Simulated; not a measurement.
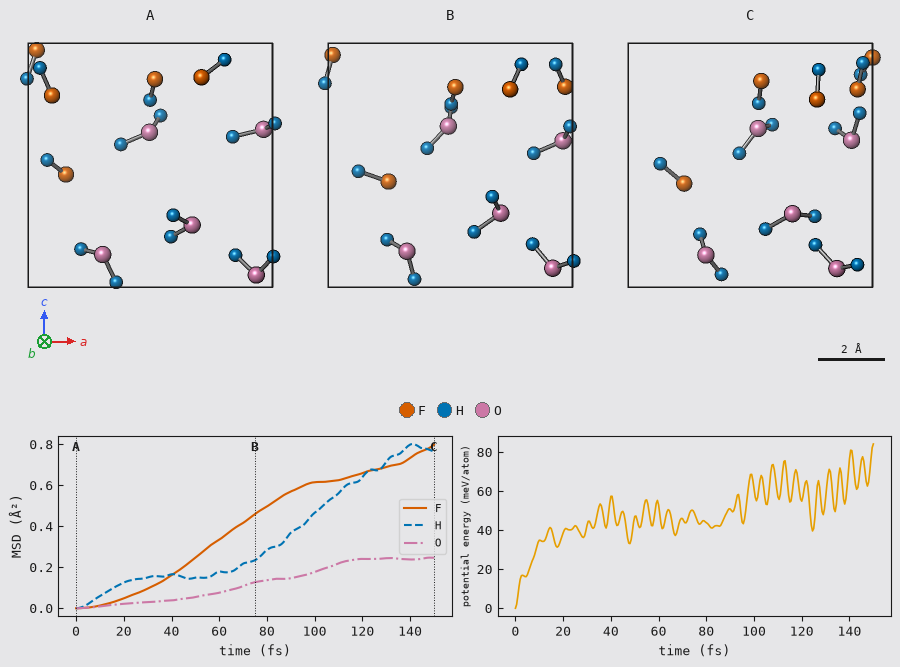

A Born-Oppenheimer molecular dynamics run of a periodic cell with 5 HF + 5 H2O at 0.759 g/cm³, 150 fs long. Frames (A at 0 fs, B at 75 fs, C at 150 fs) and the history of the run. A ball-and-stick model of the simulation cell, seen along the b axis. Atoms that leave the cell re-enter on the other side.

Theory: DFT PBE-D3(BJ), scalar-relativistic, plane waves, PAW. Settings: plane-wave cutoff 420 eV; k-point mesh 1 × 1 × 1; Fermi-Dirac smearing 0.05 eV; Langevin thermostat (NVT); set temperature 700 K; time step 0.5 fs; friction 0.02 per fs.

What happens in this trajectory?

Answer. Over the second half the temperature averages 589 K (spread ±114 K). The potential energy in the second half lies on average 58.2 meV per atom above the first frame. Root-mean-square distances from the starting positions over the second half, with the common drift of all atoms taken out: F 0.80 Å, H 0.75 Å, O 0.45 Å. The heavy atoms stay within a fraction of a molecule's size of their starting places; so short a run doesn't tell a liquid from a solid.

Limits of the set-up: the periodic images lie only 7.5 Å apart, so the values are limited by the cell's size.

Cost: 10 min on 1 thread of Arm Neoverse V1, on a shared host, peak memory 0.44 GiB.
